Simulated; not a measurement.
Geometry relaxation of NiGe$_{2}$

System: NiGe$_{2}$ (P4/mmm, 3 atoms in the cell).
Method: DFT PBE, scalar-relativistic, plane waves, PAW, no spin polarisation.

The structure was made by a generator, so it may or may not be a known phase. Figures and captions count atoms from 1; the log counts them from 0 in places.

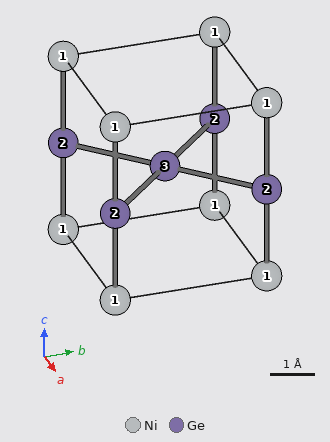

*The structure as given in the input (ball-and-stick view of the cell of the calculation, seen at an oblique angle; atoms are numbered from 1 in the order of the input). An atom can appear more than once, as a periodic image.*

Near neighbours in the periodic cell (some may lie outside the picture): Ni has 2 Ge at 2.25 Å; Ge has 4 Ge at 2.60 Å and 2 Ni at 2.25 Å; Ge has 4 Ge at 2.60 Å.

The input:
```yaml
crystal:
  lattice:
    - [3.68341763, 0.0, 0.0]
    - [0.0, 3.68341763, 0.0]
    - [0.0, 0.0, 4.5029242437]
  atoms:
    - { symbol: Ni, position: [0.0, 0.0, 0.0] }
    - { symbol: Ge, position: [0.0, 0.0, 0.5] }
    - { symbol: Ge, position: [0.5, 0.5, 0.5] }
basis:
  ecutwfc: 420
kpoints:
  mp_grid: { grid: [6, 6, 4] }
hamiltonian:
  xc: pbe
scf:
  occupations: { method: gaussian, width: 0.1 }
  lower_state_search: "off"
output:
  forces: true
  stress: true
  eigenvalues: true
relax:
  adjacent_minimum: "off"
  f_tol: 0.04
  max_steps: 70
  cell: { stress_tol: 0.4 }
```

Launched with:
```bash
dft run input.yaml --threads 1 --pin off --max-ram 2560MiB --backend cpu --events-out ev --progress --plain --runs-dir out
```

Output:
```
Engine: dft, x86_64-unknown-linux-gnu
Pseudopotentials: kind: paw
Pseudopotential: Ni, paw, valence charge 18, recommended cutoff 420 eV (normal), Ni.paw
Pseudopotential: Ge, paw, valence charge 14, recommended cutoff 420 eV (normal), Ge.paw
Functional definition: PBE
  parameter kappa = 0.804
  parameter beta = 0.06672455060314922
  exchange = pbe_x(kappa = kappa, mu = beta*pi^2/3)
  correlation = pbe_c(beta = beta)
Crystal: 3 atoms, lattice volume = 61.094 Å³
Basis set: ecut = 420 eV, 1223 PW (Γ), exchange–correlation on 50×50×64 points (8 copies of the dense FFT grid, shifted against one another)
Bands: 28, of which v1, the nominal top of the filled ones, is band 23 counted from 1 (22 counted from 0)
Symmetry: 16 space group operations
Space group: P4/mmm (ITA 123), of the structure as read, at distance tolerance 3.9e-5 Å
k-points: 30 of 144
Non-local potential: Ni, projectors of the file, l = 0: 3, l = 1: 2, l = 2: 3, l = 3: 1
Non-local potential: Ge, projectors of the file, l = 0: 2, l = 1: 2, l = 2: 3, l = 3: 1
PAW form: soft (Blöchl's): semilocal exchange-correlation on the pseudo side does not see the compensation charge
PAW one-centre angular grid: Ni, 590 points (default); XC on 64 Gauss nodes
PAW one-centre angular grid: Ge, 590 points (default); XC on 64 Gauss nodes
Initial density: superposition of atomic densities (neutral atoms: chi_scale 0, normalization atom), corrected by the library's trained network
Initial wavefunctions: pseudopotential atomic-orbital guess
Functional: x = pbe(κ = 0.804, μ = 0.2195149727645171), c = pbe(β = 0.06672455060314922)
SCF iter   1: F=—  HF=-14427.665441 eV  |F-HF|=—  |Δ(HF+E_count)|=         —  Δρ=7.41e-3  dr2=8.76e-3  ethr=1.77e-3  ⟨swp⟩=5.6  Hψ=3186  notcnv=0
preconditioner: auto → LDOS  [metal: Δε(μ)=0.051 eV  Ē_g=17.984 eV  σ=0.100 eV  W_gap=0.28  n_scr=18 (ndim 8)  ℏωp=29.3 eV  f_vac=0.021  D(μ)=2.78/eV (n_scr^D=28)  β→1.0]
SCF iter   2: F=—  HF=-14427.664308 eV  |F-HF|=—  |Δ(HF+E_count)|=   1.13e-3  Δρ=6.11e-3  dr2=1.09e-2  ethr=1.90e-5  ⟨swp⟩=2.0  Hψ=1787  notcnv=0
SCF iter   3: F=—  HF=-14427.662838 eV  |F-HF|=—  |Δ(HF+E_count)|=   1.47e-3  Δρ=2.35e-3  dr2=2.03e-3  ethr=1.90e-5  ⟨swp⟩=2.0  Hψ=969  notcnv=0
SCF iter   4: F=—  HF=-14427.662683 eV  |F-HF|=—  |Δ(HF+E_count)|=   1.55e-4  Δρ=6.87e-4  dr2=1.49e-4  ethr=4.42e-6  ⟨swp⟩=2.0  Hψ=981  notcnv=0
SCF iter   5: F=—  HF=-14427.662666 eV  |F-HF|=—  |Δ(HF+E_count)|=   1.64e-5  Δρ=8.87e-5  dr2=2.19e-6  ethr=3.24e-7  ⟨swp⟩=2.0  Hψ=941  notcnv=0
SCF iter   6: F=—  HF=-14427.662678 eV  |F-HF|=—  |Δ(HF+E_count)|=   1.17e-5  Δρ=9.74e-5  dr2=4.35e-6  ethr=4.77e-9  ⟨swp⟩=2.0  Hψ=1492  notcnv=0
SCF iter   7: F=—  HF=-14427.662678 eV  |F-HF|=—  |Δ(HF+E_count)|=   2.40e-7  Δρ=3.38e-5  dr2=4.80e-7  ethr=4.77e-9  ⟨swp⟩=2.3  Hψ=1404  notcnv=0
SCF iter   8: F=-14427.662678 eV  HF=-14427.662678 eV  |F-HF|=1.87e-9  |Δ(HF+E_count)|=   5.51e-8  Δρ=3.48e-6  dr2=4.30e-9  ethr=2.17e-10  ⟨swp⟩=5.5  Hψ=3208  notcnv=0
SCF 1 converged in 8 iterations: F = -14427.662678 eV  dr2 = 4.30e-9
  greatest PAW one-centre occupation: 1.001 electrons in one spin orbital (limit 2), on the Ni atom at site 0 (counted from 0), in its partial waves of l = 1
relax step   1: F+E_penalty+E_count = -14427.66267769 eV  Δ(F+E_penalty+E_count) = +0.000e0 eV  max|allowed force component| = 6.245e-30 eV/Å  Δτ_max = 0.0000 Å  P = +0.268 GPa  Ω = 61.094 Å³  (8 SCF iters, dr2 threshold 1.00e-7 eV, accepted)
Initial density: handed on by an earlier stage of this run
Initial wavefunctions: pseudopotential atomic-orbital guess (no wavefunctions were taken with the density)
iter 1 solved again at ethr=1.05e-7 eV; its pass at ethr=3.10e-3 eV (dr2=4.85e-5 eV) is discarded
SCF iter   1: F=—  HF=-14427.662668 eV  |F-HF|=—  |Δ(HF+E_count)|=         —  Δρ=4.22e-6  dr2=5.58e-9  ethr=1.05e-7  ⟨swp⟩=3.0  Hψ=5141  notcnv=0
eigensolver tolerance schedule: the retry pair's looser diagonalisation over-reported the residual by 8699.68 of it (diagonalisation noise at 0.42 of the residual, at the tolerance the schedule requests for it); recorded, not acted on — ethr = c·dr2/N_el stays at c = 1.0e-1
preconditioner: auto → LDOS  [metal: Δε(μ)=0.014 eV  Ē_g=17.969 eV  σ=0.100 eV  W_gap=0.08  n_scr=18 (ndim 8)  ℏωp=29.3 eV  f_vac=0.021  D(μ)=2.96/eV (n_scr^D=28)  β→1.0]
SCF iter   2: F=—  HF=-14427.662678 eV  |F-HF|=—  |Δ(HF+E_count)|=   9.48e-6  Δρ=4.55e-6  dr2=5.16e-9  ethr=1.21e-11  ⟨swp⟩=3.2  Hψ=2052  notcnv=0
SCF iter   3: F=—  HF=-14427.662678 eV  |F-HF|=—  |Δ(HF+E_count)|=   1.08e-9  Δρ=2.79e-6  dr2=3.18e-9  ethr=1.12e-11  ⟨swp⟩=2.0  Hψ=1431  notcnv=0
SCF iter   4: F=-14427.662678 eV  HF=-14427.662678 eV  |F-HF|=4.62e-10  |Δ(HF+E_count)|=  1.26e-10  Δρ=1.02e-6  dr2=5.04e-10  ethr=4.17e-12  ⟨swp⟩=2.8  Hψ=2602  notcnv=0
SCF 2 converged in 4 iterations: F = -14427.662678 eV  dr2 = 5.04e-10
relax step   2: F+E_penalty+E_count = -14427.66267770 eV  Δ(F+E_penalty+E_count) = -1.961e-9 eV  max|allowed force component| = 2.104e-30 eV/Å  Δτ_max = 0.0000 Å  P = +0.268 GPa  Ω = 61.094 Å³  stress off target by 3.13e-1 GPa  SCF on the basis re-selected at this cell (its energy is not comparable with the rows above)  (4 SCF iters)
```

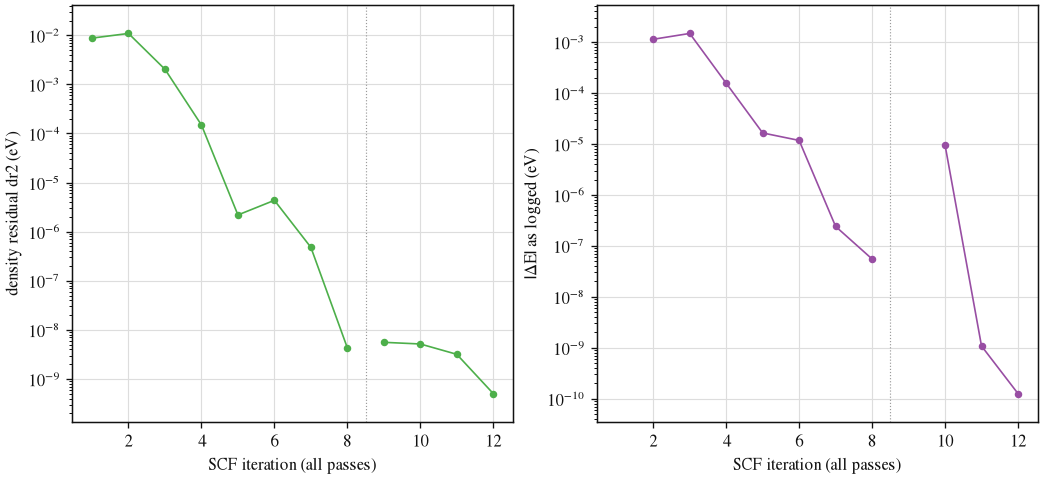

*Convergence of the self-consistent field: density residual dr2 and size of the energy change against the SCF iteration. The dotted lines part the SCF passes of the relaxation: geometry steps, rejected trials and re-solves on a re-selected basis.*

The passes take 8 and 4 iterations.

```
basis re-selected at this cell: Δ(F+E_penalty+E_count) = -1.961e-9 eV, ΔP = -0.000 GPa vs the last step (what re-selecting the basis moved, of the pressure what is left beyond the Pulay correction that the steps carried, after the strain that the cell walked since its last selection, with what the two solves' SCF thresholds leave and, on support functions, any second-order correction that the steps lacked; it is no measure of the basis error at this ecutwfc). This SCF's stress stands 3.13e-1 GPa from its target on what of the cell is left free (relax.cell.stress_tol is 4.00e-1 GPa) and its largest allowed force component is 2.10e-30 eV/Å (relax.f_tol is 4.00e-2 eV/Å): within both
SCF converged after 4 iterations
Free energy (F): -14427.662678 eV
Harris-Foulkes:  -14427.662678 eV  (|F-HF|=4.62e-10)
Internal energy: -14427.647887 eV  (E = F + TS)
E sigma→0 (E₀):  -14427.655282 eV
Entropy (-TS):   -0.014791 eV (-4.930 meV/atom)
Fermi energy:    8.863542 eV
--- Per-component energies (eV) ---
  E_band       = -716.318906
  E_kinetic    = 504.733729
  E_local      = -9443.120218  (includes V_loc(G=0)·N_el)
  E_nonlocal   = 1479.478915
  E_hartree    = 4068.885552
  E_xc         = -233.231059
  E_vxc        = -234.694007  (∫ρ·V_xc dr)
  E_paw        = -5674.529699  (= ΣΔE_a)
  E_vpaw       = -1160.487671  (= ΣTr[D̂ρ^β])
  E_aug_tail   = 0.000931  (compensation charges beyond the density's cutoff)
  E_ewald      = -5129.866039
  E_smearing   = -0.014791  (= −TS)
  E_closure    = -0.000000  (closes the sum)
  Σ components = -14427.662678   (vs F -14427.662678, Δ=0.00e0)
--- Forces (eV/Å), atoms counted from 1 ---
  atom   1  Ni    -0.00000000     0.00000000     0.00000000
  atom   2  Ge     0.00000000     0.00000000     0.00000000
  atom   3  Ge     0.00000000    -0.00000000     0.00000000
  max |Σ_I F_I| component: 3.30e-30 eV/Å
--- Stress (GPa, compression-positive) ---
        0.245949       0.000000       0.000000
        0.000000       0.245949       0.000000
        0.000000       0.000000       0.312735
  P = ⅓ Tr σ = 0.2682 GPa (2.682 kbar)
--- Band table (eV; the first three rows and the last of 30) ---
  k-point 0: bands = ["-93.3834", "-54.2155", "-53.6147", "-53.6147", "-15.9081", "-15.8805", "-15.8375", "-15.8375", "-15.8352", "-15.3505", "-15.2954", "-15.2943", "-15.2608", "-15.2608", "-3.1461", "5.3478", "6.1333", "7.4182", "7.4182", "7.8233", "7.8233", "7.9431", "8.0261", "8.4772", "10.3335", "13.4946", "13.6038", "17.5107"]
  k-point 1: bands = ["-93.3834", "-54.2158", "-53.6147", "-53.6147", "-15.9080", "-15.8799", "-15.8376", "-15.8376", "-15.8352", "-15.3505", "-15.2954", "-15.2862", "-15.2600", "-15.2600", "-2.9737", "4.4245", "5.7878", "6.8834", "6.8834", "7.8949", "8.0567", "8.4798", "8.5902", "8.5902", "12.3008", "13.5816", "13.6433", "16.4700"]
  k-point 2: bands = ["-93.3834", "-54.2162", "-53.6147", "-53.6147", "-15.9080", "-15.8793", "-15.8377", "-15.8377", "-15.8351", "-15.3505", "-15.2954", "-15.2781", "-15.2591", "-15.2591", "-2.7775", "3.4484", "6.5846", "6.6343", "6.6343", "6.9155", "8.0878", "8.4824", "9.1169", "9.1169", "13.0396", "13.6875", "15.3868", "15.3868"]
  k-point 29: bands = ["-93.3834", "-54.2161", "-53.6153", "-53.6153", "-15.8856", "-15.8601", "-15.8434", "-15.8434", "-15.7892", "-15.3754", "-15.3549", "-15.2605", "-15.2605", "-15.2545", "1.4705", "1.8337", "3.9578", "3.9578", "5.5578", "7.4454", "8.3623", "8.3623", "8.6181", "9.2615", "10.2321", "10.8756", "10.8756", "21.1094"]
--- Relaxed structure (1 steps of the walk, 1 accepted, 1 SCFs on fresh bases) ---
  F+E_penalty+E_count = -14427.66267770 eV   max|allowed force component| = 2.104e-30 eV/Å   (the final SCF, on the basis selected at the relaxed cell)
  cell:  # Å, volume = 61.0937 Å³
    - [3.68341763, 0.0, 0.0]
    - [0.0, 3.68341763, 0.0]
    - [0.0, 0.0, 4.5029242437]
  atoms:
    - { symbol: Ni, position: [0.0, 0.0, 0.0] }
    - { symbol: Ge, position: [0.0, 0.0, 0.49999999999999994] }
    - { symbol: Ge, position: [0.5, 0.5, 0.49999999999999994] }
```

Trajectory as extended XYZ (Å, eV, eV/Å), 2 frames, from step=1 to step=2:
```
3
Lattice="3.6834 0.0000 0.0000 0.0000 3.6834 0.0000 0.0000 0.0000 4.5029" Properties=species:S:1:pos:R:3:forces:R:3 step=1 energy=-14427.66268 pressure_GPa=0.27
Ni    0.0000    0.0000    0.0000    0.0000   0.0000   0.0000
Ge    0.0000    0.0000    2.2515    0.0000   0.0000   0.0000
Ge    1.8417    1.8417    2.2515    0.0000   0.0000   0.0000
3
Lattice="3.6834 0.0000 0.0000 0.0000 3.6834 0.0000 0.0000 0.0000 4.5029" Properties=species:S:1:pos:R:3:forces:R:3 step=2 energy=-14427.66268 pressure_GPa=0.27
Ni    0.0000    0.0000    0.0000    0.0000   0.0000   0.0000
Ge    0.0000    0.0000    2.2515    0.0000   0.0000   0.0000
Ge    1.8417    1.8417    2.2515    0.0000   0.0000   0.0000
```

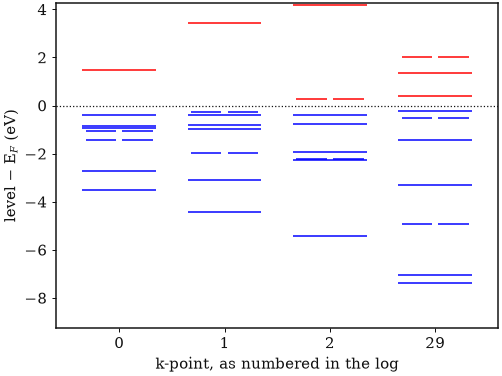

*Kohn–Sham levels near the Fermi level (dotted) at the few k-points that the log prints; levels within 0.02 eV of each other stand side by side.*

The system is metallic on the full mesh.

Key numbers:

- outcome: converged
- space group (tolerance 0.01 Å): P4/mmm (123)
- electrons treated: 46
- free energy: −14427.6627 eV
- Fermi energy: 8.864 eV
- gap on the k-point mesh: none (metallic)
- pressure: 0.27 GPa
- final volume: 61.09 Å³
- largest force (length of the vector) at the end: under 0.001 eV/Å
- final cell: a = 3.683 Å, b = 3.683 Å, c = 4.503 Å, α = 90.00°, β = 90.00°, γ = 90.00°
- hardware: 1 thread of AMD EPYC (Zen 3), 189 GiB of memory available, shared host
- wall time: 13 s
- peak memory: 0.39 GiB

Notes:

The run has no spin polarisation, so a magnetic state may lie lower.
